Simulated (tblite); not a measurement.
## C4H11GeO: geometry relaxation (part 1 of 4)

- system: C4H11GeO, multiplicity 2
- method: GFN2-xTB geometry optimisation, gas phase (tblite 0.8.0)

It belongs to a series of runs on one base structure; here: H removed from Ge.

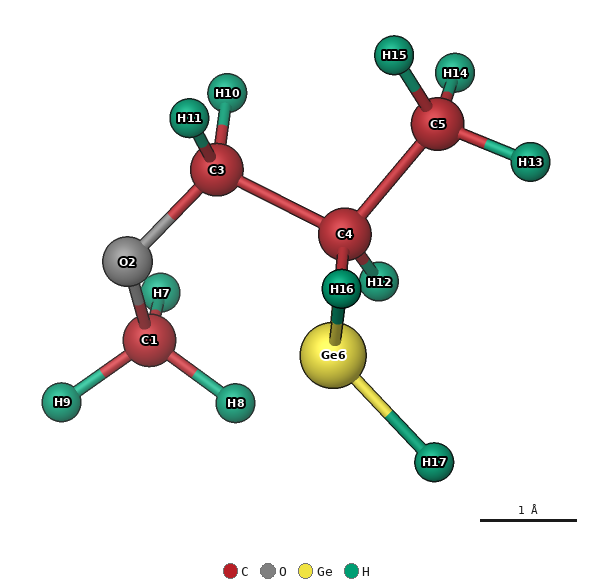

The input geometry (ball-and-stick view, seen at a tilt; atoms are numbered from 1 in the order of the input). Sticks mark near contacts. Bond lengths as drawn: C–C 1.53 Å, C–Ge 1.93 Å, C–H 1.09 to 1.13 Å, C–O 1.36 to 1.37 Å and Ge–H 1.54 to 1.56 Å.

Results in brief:

| quantity | value |
| --- | --- |
| outcome | converged |
| total energy | −547.1133 eV |
| hardware | 1 CPU thread, shared host |
| wall time | 0.7 s |
| peak memory | 0.18 GiB |

Input file:
```
{"job": {"kind": "relax", "xc": "GFN2-xTB", "basis": "xTB"}, "charge": 0, "multiplicity": 2}
C      2.311100     0.056200    -0.431700
O      1.626700     0.257600     0.740100
C      0.472100    -0.445400     0.914400
C     -0.516200    -0.058500    -0.184200
C     -1.769100    -0.889300     0.102600
Ge    -0.856400     1.837100    -0.239700
H      2.621100    -0.977000    -0.639400
H      1.750200     0.410400    -1.333700
H      3.259900     0.654900    -0.332100
H      0.569200    -1.539100     1.009500
H     -0.010500    -0.116800     1.880600
H     -0.122400    -0.406500    -1.142600
H     -2.591700    -0.582800    -0.569500
H     -1.522100    -1.963000    -0.119700
H     -2.057200    -0.796100     1.184000
H     -1.925100     2.272000     0.808600
H     -1.246600     2.298500    -1.657100
```

The first line tells a small driver script what to run in tblite; the rest is the geometry in Å.

Command:
```bash
OMP_NUM_THREADS=1 python <driver script> task.json out
```

What the program printed:
```
step      E/eV     max force
  0    -546.38970    2.532
  1    -546.66793    1.571
  2    -546.77786    1.029
  3    -546.83613    0.615
  4    -546.89115    0.586
  5    -546.91644    0.321
  6    -546.92996    0.344
  7    -546.94319    0.321
  8    -546.95853    0.528
  9    -546.97297    0.495
 10    -546.98274    0.245
 11    -546.98880    0.207
 12    -546.99468    0.213
 13    -547.00322    0.351
 14    -547.01254    0.333
 15    -547.02034    0.212
 16    -547.02645    0.252
 17    -547.03154    0.232
 18    -547.03501    0.141
 19    -547.03719    0.097
 20    -547.03879    0.119
 21    -547.04044    0.120
 22    -547.04234    0.135
 23    -547.04444    0.123
 24    -547.04659    0.117
 25    -547.04885    0.131
 26    -547.05141    0.158
 27    -547.05416    0.138
 28    -547.05650    0.114
 29    -547.05834    0.106
 30    -547.06014    0.126
 31    -547.06232    0.143
 32    -547.06471    0.125
 33    -547.06660    0.107
 34    -547.06761    0.068
 35    -547.06821    0.079
 36    -547.06882    0.063
 37    -547.06947    0.077
 38    -547.07012    0.079
 39    -547.07077    0.078
 40    -547.07147    0.081
 41    -547.07218    0.066
 42    -547.07284    0.087
 43    -547.07344    0.080
 44    -547.07402    0.068
 45    -547.07461    0.057
 46    -547.07519    0.072
 47    -547.07581    0.079
 48    -547.07661    0.084
 49    -547.07773    0.104
 50    -547.07919    0.087
 51    -547.08084    0.097
 52    -547.08261    0.100
 53    -547.08465    0.124
 54    -547.08693    0.138
 55    -547.08903    0.128
 56    -547.09056    0.096
 57    -547.09156    0.072
 58    -547.09197    0.093
 59    -547.09276    0.078
 60    -547.09330    0.052
 61    -547.09432    0.063
 62    -547.09476    0.072
 63    -547.09558    0.054
 64    -547.09612    0.060
 65    -547.09696    0.075
 66    -547.09807    0.076
 67    -547.09930    0.071
 68    -547.10011    0.063
 69    -547.10065    0.061
 70    -547.10118    0.077
 71    -547.10190    0.075
 72    -547.10276    0.064
 73    -547.10336    0.050
 74    -547.10372    0.049
 75    -547.10432    0.062
 76    -547.10498    0.060
 77    -547.10562    0.053
 78    -547.10603    0.035
 79    -547.10630    0.033
 80    -547.10655    0.033
 81    -547.10686    0.035
 82    -547.10721    0.036
 83    -547.10750    0.035
 84    -547.10774    0.036
 85    -547.10796    0.036
 86    -547.10822    0.037
 87    -547.10853    0.037
 88    -547.10887    0.036
 89    -547.10916    0.038
 90    -547.10948    0.042
 91    -547.10983    0.039
 92    -547.11014    0.032
 93    -547.11038    0.038
 94    -547.11058    0.039
 95    -547.11081    0.038
 96    -547.11105    0.040
 97    -547.11128    0.042
 98    -547.11149    0.037
 99    -547.11172    0.032
100    -547.11198    0.039
101    -547.11222    0.034
102    -547.11239    0.027
103    -547.11251    0.026
104    -547.11261    0.021
105    -547.11269    0.016
106    -547.11273    0.017
107    -547.11276    0.015
108    -547.11280    0.014
109    -547.11285    0.016
110    -547.11290    0.015
111    -547.11294    0.014
112    -547.11299    0.017
113    -547.11305    0.020
114    -547.11312    0.019
115    -547.11318    0.018
116    -547.11323    0.017
117    -547.11326    0.015
118    -547.11330    0.015
119    -547.11333    0.010
```

Trajectory as extended XYZ (Å, eV, eV/Å), 47 of the 120 frames kept, from step=0 to step=119:
```
17
Properties=species:S:1:pos:R:3:forces:R:3 step=0 energy=-546.38970
C     2.3111    0.0562   -0.4317    1.3130   0.5580  -1.3210
O     1.6267    0.2576    0.7401    1.1400   0.6510   1.2480
C     0.4721   -0.4454    0.9144   -1.8440   0.2710   0.4120
C    -0.5162   -0.0585   -0.1842   -0.8300  -2.3780   0.2550
C    -1.7691   -0.8893    0.1026   -0.3090  -0.5620  -0.1190
Ge   -0.8564    1.8371   -0.2397    1.1250   1.8750   0.5730
H     2.6211   -0.9770   -0.6394   -0.2200  -0.1440   0.2990
H     1.7502    0.4104   -1.3337    0.4170  -0.0060   0.4770
H     3.2599    0.6549   -0.3321   -0.8710  -0.4070  -0.1890
H     0.5692   -1.5391    1.0095    0.3800   0.0230  -0.3200
H    -0.0105   -0.1168    1.8806    0.7440  -0.0630  -0.5650
H    -0.1224   -0.4065   -1.1426   -0.0580   0.1500  -0.0630
H    -2.5917   -0.5828   -0.5695    0.2060  -0.2070   0.5180
H    -1.5221   -1.9630   -0.1197   -0.4380   0.8120   0.3470
H    -2.0572   -0.7961    1.1840    0.0380  -0.0630  -1.1140
H    -1.9251    2.2720    0.8086   -0.2650  -0.2860  -0.3690
H    -1.2466    2.2985   -1.6571   -0.5290  -0.2270  -0.0690
17
Properties=species:S:1:pos:R:3:forces:R:3 step=3 energy=-546.83613
C     2.3416    0.0662   -0.4543   -0.1690  -0.1020   0.4080
O     1.6598    0.2674    0.7740   -0.1460  -0.1340  -0.2210
C     0.4405   -0.4380    0.9183    0.4220  -0.0520  -0.0910
C    -0.5472   -0.1289   -0.1781    0.2410   0.4700  -0.0630
C    -1.7929   -0.9137    0.0949   -0.0040   0.0920  -0.1310
Ge   -0.7802    1.9138   -0.2074    0.5960   0.0610   0.1410
H     2.6091   -0.9829   -0.6221   -0.0810  -0.0610   0.1500
H     1.7685    0.4171   -1.3164    0.0380   0.1370   0.0210
H     3.2426    0.6505   -0.3454    0.2750   0.1500  -0.1230
H     0.5929   -1.5297    0.9930    0.2800   0.0550  -0.0940
H     0.0190   -0.1115    1.8706    0.1340   0.1050   0.1150
H    -0.1270   -0.4038   -1.1472   -0.1140  -0.0590  -0.0350
H    -2.5936   -0.5925   -0.5490   -0.4110   0.0010  -0.1430
H    -1.5498   -1.9461   -0.1035   -0.2790  -0.4980   0.0180
H    -2.0635   -0.7999    1.1355   -0.3030  -0.0080   0.1450
H    -1.9454    2.2576    0.7864   -0.1800  -0.0750  -0.2390
H    -1.2813    2.2864   -1.6592   -0.3000  -0.0820   0.1420
17
Properties=species:S:1:pos:R:3:forces:R:3 step=5 energy=-546.91644
C     2.3451    0.0646   -0.4398    0.0770   0.0610  -0.0080
O     1.6653    0.2652    0.7757   -0.0550   0.1880  -0.0550
C     0.4538   -0.4381    0.9140    0.0830  -0.0290   0.0170
C    -0.5455   -0.1299   -0.1787    0.1660   0.2550   0.0210
C    -1.8041   -0.9184    0.0836    0.0550   0.1430   0.0080
Ge   -0.7093    1.9505   -0.1847   -0.1340  -0.2700  -0.1100
H     2.5983   -0.9892   -0.6041   -0.0190  -0.0100   0.0910
H     1.7795    0.4288   -1.3063    0.0050   0.0190   0.0520
H     3.2530    0.6574   -0.3591    0.1140  -0.0600  -0.0010
H     0.6228   -1.5228    0.9794    0.1980  -0.1040  -0.0280
H     0.0415   -0.1028    1.8732    0.1000  -0.0500  -0.0180
H    -0.1365   -0.4063   -1.1519   -0.0640  -0.0090  -0.0350
H    -2.6207   -0.5973   -0.5493   -0.1410  -0.0140  -0.1360
H    -1.5818   -1.9694   -0.0951   -0.2080  -0.0980  -0.0380
H    -2.0869   -0.8019    1.1226   -0.2200   0.0190   0.1460
H    -1.9651    2.2462    0.7595    0.0780  -0.0130  -0.2040
H    -1.3162    2.2755   -1.6488   -0.0350  -0.0280   0.2970
17
Properties=species:S:1:pos:R:3:forces:R:3 step=8 energy=-546.95853
C     2.3557    0.0708   -0.4343    0.0450   0.0440  -0.0370
O     1.6649    0.2904    0.7706    0.0730   0.1130   0.0220
C     0.4717   -0.4415    0.9117   -0.0030   0.0320  -0.0440
C    -0.5349   -0.1150   -0.1760   -0.2440  -0.4660   0.0440
C    -1.8104   -0.9063    0.0819   -0.1830  -0.0720   0.0640
Ge   -0.6986    1.9343   -0.1877   -0.1880  -0.0380   0.0030
H     2.5907   -0.9912   -0.5832   -0.0120   0.0580   0.0640
H     1.7864    0.4363   -1.2967    0.0560  -0.0120  -0.0410
H     3.2735    0.6518   -0.3644    0.0550  -0.0770   0.0350
H     0.6626   -1.5287    0.9682    0.1170   0.1060  -0.0620
H     0.0646   -0.1078    1.8731    0.0490  -0.1290  -0.0010
H    -0.1483   -0.4069   -1.1567   -0.0080   0.0310   0.0450
H    -2.6410   -0.6014   -0.5618    0.2200   0.0460   0.0610
H    -1.6231   -1.9784   -0.0948   -0.0500   0.3380   0.0260
H    -2.1229   -0.7994    1.1254   -0.0070   0.0700  -0.1880
H    -1.9617    2.2388    0.7201    0.0890  -0.0170  -0.0800
H    -1.3361    2.2663   -1.6052   -0.0090  -0.0270   0.0890
17
Properties=species:S:1:pos:R:3:forces:R:3 step=10 energy=-546.98274
C     2.3658    0.0785   -0.4320   -0.0300   0.0160   0.0280
O     1.6671    0.3158    0.7666   -0.0530  -0.0320  -0.0460
C     0.4854   -0.4421    0.9074   -0.0020   0.0130  -0.0320
C    -0.5406   -0.1306   -0.1710   -0.0910  -0.2240   0.0380
C    -1.8252   -0.9007    0.0848   -0.0830  -0.0540   0.0180
Ge   -0.7051    1.9161   -0.1903    0.0160  -0.0130   0.1000
H     2.5848   -0.9886   -0.5640   -0.0030   0.0490   0.0330
H     1.7951    0.4407   -1.2932    0.0960  -0.0060  -0.1020
H     3.2930    0.6424   -0.3655    0.0500  -0.0240   0.0340
H     0.6997   -1.5263    0.9562    0.1060   0.1450  -0.0630
H     0.0840   -0.1209    1.8732   -0.0070  -0.1270   0.0380
H    -0.1577   -0.4061   -1.1571   -0.0150  -0.0580   0.0460
H    -2.6426   -0.5997   -0.5691    0.1000   0.1810  -0.0250
H    -1.6559   -1.9658   -0.0935    0.0470   0.0190   0.0280
H    -2.1505   -0.7921    1.1187   -0.0060   0.1170  -0.0270
H    -1.9534    2.2329    0.6871   -0.0600   0.0050   0.0940
H    -1.3508    2.2583   -1.5682   -0.0650  -0.0070  -0.1620
17
Properties=species:S:1:pos:R:3:forces:R:3 step=13 energy=-547.00322
C     2.3713    0.0871   -0.4295    0.0190   0.0020  -0.0310
O     1.6599    0.3345    0.7577   -0.0890   0.1180  -0.0530
C     0.4923   -0.4423    0.9024    0.0010  -0.0570   0.0530
C    -0.5513   -0.1614   -0.1628    0.1520   0.3160  -0.0160
C    -1.8440   -0.9019    0.0887    0.0890   0.0670  -0.0220
Ge   -0.7068    1.9007   -0.1810    0.0000  -0.0120  -0.0680
H     2.5802   -0.9816   -0.5458    0.0050  -0.0390  -0.0040
H     1.8168    0.4431   -1.3051    0.0970   0.0060  -0.0550
H     3.3117    0.6320   -0.3605   -0.0390   0.0100   0.0560
H     0.7438   -1.5105    0.9384    0.0980  -0.1490  -0.0330
H     0.0967   -0.1488    1.8787   -0.0320  -0.0640   0.0310
H    -0.1672   -0.4171   -1.1516   -0.0170  -0.1350  -0.0020
H    -2.6325   -0.5712   -0.5803   -0.0340   0.0980  -0.0670
H    -1.6752   -1.9613   -0.0881   -0.0740  -0.1820   0.0390
H    -2.1737   -0.7696    1.1139   -0.0630   0.0540   0.0900
H    -1.9588    2.2295    0.6798   -0.1110   0.0040   0.1550
H    -1.3703    2.2506   -1.5646   -0.0020  -0.0370  -0.0740
17
Properties=species:S:1:pos:R:3:forces:R:3 step=16 energy=-547.02645
C     2.3800    0.0987   -0.4289    0.0070  -0.0190  -0.0010
O     1.6381    0.3768    0.7360    0.0080   0.0330  -0.0310
C     0.5056   -0.4507    0.9007    0.0540  -0.0240  -0.0190
C    -0.5509   -0.1719   -0.1529    0.0140  -0.0210  -0.0150
C    -1.8601   -0.8934    0.0925    0.0510   0.0800   0.0000
Ge   -0.7172    1.8791   -0.1787   -0.0930   0.1800  -0.0800
H     2.5743   -0.9758   -0.5205   -0.0180  -0.0240   0.0020
H     1.8614    0.4468   -1.3303    0.0680   0.0030   0.0000
H     3.3331    0.6194   -0.3438   -0.0670   0.0620   0.0670
H     0.8177   -1.5058    0.9080   -0.0290  -0.0790  -0.0350
H     0.1103   -0.1989    1.8900    0.0230  -0.0240  -0.0320
H    -0.1817   -0.4502   -1.1427    0.0380  -0.0420   0.0150
H    -2.6168   -0.5208   -0.6015    0.0340  -0.1240   0.0760
H    -1.7145   -1.9680   -0.0737   -0.1600   0.1780   0.0800
H    -2.2124   -0.7311    1.1133    0.0290  -0.0340  -0.1180
H    -1.9783    2.2244    0.6913    0.0010  -0.0570   0.0820
H    -1.3957    2.2336   -1.5687    0.0380  -0.0860   0.0060
17
Properties=species:S:1:pos:R:3:forces:R:3 step=18 energy=-547.03501
C     2.3822    0.0997   -0.4292    0.0030   0.0040   0.0220
O     1.6314    0.3890    0.7277    0.0340  -0.0920   0.0110
C     0.5118   -0.4555    0.8999    0.0010   0.0190  -0.0660
C    -0.5464   -0.1691   -0.1522   -0.0250  -0.1370  -0.0090
C    -1.8579   -0.8846    0.0928   -0.0340   0.0290   0.0190
Ge   -0.7257    1.8872   -0.1843   -0.0390   0.0490   0.0310
H     2.5722   -0.9768   -0.5154   -0.0080   0.0200   0.0180
H     1.8784    0.4477   -1.3380    0.0220  -0.0020  -0.0130
H     3.3318    0.6218   -0.3336    0.0060   0.0500   0.0510
H     0.8327   -1.5125    0.8981   -0.0580   0.0720  -0.0380
H     0.1135   -0.2133    1.8910    0.0560  -0.0230  -0.0440
H    -0.1819   -0.4637   -1.1394    0.0560   0.0330   0.0050
H    -2.6115   -0.5154   -0.6024   -0.0170  -0.0580   0.0080
H    -1.7344   -1.9616   -0.0639   -0.0530   0.1260   0.0360
H    -2.2190   -0.7232    1.1076    0.0310   0.0350  -0.0110
H    -1.9856    2.2194    0.7053    0.0420  -0.0620   0.0090
H    -1.3985    2.2230   -1.5739   -0.0180  -0.0630  -0.0290
17
Properties=species:S:1:pos:R:3:forces:R:3 step=21 energy=-547.04044
C     2.3873    0.1034   -0.4274    0.0310   0.0130  -0.0020
O     1.6294    0.3931    0.7225    0.0100  -0.0190   0.0180
C     0.5170   -0.4580    0.8928   -0.0250  -0.0100  -0.0010
C    -0.5462   -0.1790   -0.1522   -0.0010   0.1100  -0.0340
C    -1.8642   -0.8746    0.0951   -0.0260   0.0110   0.0020
Ge   -0.7324    1.8912   -0.1835    0.0300  -0.1070  -0.0060
H     2.5697   -0.9745   -0.5060    0.0460   0.0130  -0.0120
H     1.8965    0.4491   -1.3450    0.0020   0.0030   0.0210
H     3.3356    0.6266   -0.3205    0.0120   0.0140   0.0270
H     0.8467   -1.5093    0.8828   -0.0340  -0.0310  -0.0380
H     0.1255   -0.2297    1.8880    0.0100   0.0110   0.0000
H    -0.1783   -0.4715   -1.1377    0.0180   0.0240  -0.0320
H    -2.6117   -0.5118   -0.6064   -0.0620   0.0320  -0.0290
H    -1.7591   -1.9493   -0.0525    0.0120  -0.0750   0.0110
H    -2.2270   -0.7078    1.1053    0.0080   0.0930   0.0750
H    -1.9878    2.2076    0.7122    0.0030  -0.0420   0.0100
H    -1.4082    2.2065   -1.5773   -0.0360  -0.0410  -0.0110
17
Properties=species:S:1:pos:R:3:forces:R:3 step=23 energy=-547.04444
C     2.3945    0.1078   -0.4255    0.0260  -0.0030   0.0120
O     1.6291    0.3930    0.7199   -0.0120   0.0570   0.0050
C     0.5191   -0.4606    0.8853   -0.0130  -0.0190   0.0210
C    -0.5474   -0.1807   -0.1554   -0.0170   0.0870  -0.0210
C    -1.8731   -0.8650    0.0979    0.0150  -0.0120  -0.0170
Ge   -0.7373    1.8834   -0.1831    0.0330  -0.0580  -0.0740
H     2.5726   -0.9705   -0.4991    0.0930  -0.0050  -0.0380
H     1.9120    0.4504   -1.3493    0.0010   0.0210   0.0490
H     3.3409    0.6324   -0.3060    0.0070  -0.0070  -0.0040
H     0.8539   -1.5076    0.8658   -0.0240  -0.1150  -0.0370
H     0.1371   -0.2432    1.8850   -0.0460   0.0290   0.0340
H    -0.1728   -0.4745   -1.1390   -0.0520   0.0190  -0.0190
H    -2.6173   -0.5061   -0.6123   -0.0210   0.0420   0.0430
H    -1.7785   -1.9430   -0.0415    0.0240  -0.0400   0.0360
H    -2.2321   -0.6846    1.1102    0.0230   0.0780  -0.0370
H    -1.9878    2.1928    0.7188   -0.0120  -0.0360   0.0120
H    -1.4199    2.1879   -1.5815   -0.0240  -0.0360   0.0350
```

Hardware: one thread of Arm Neoverse V1. The machine was shared with other jobs.
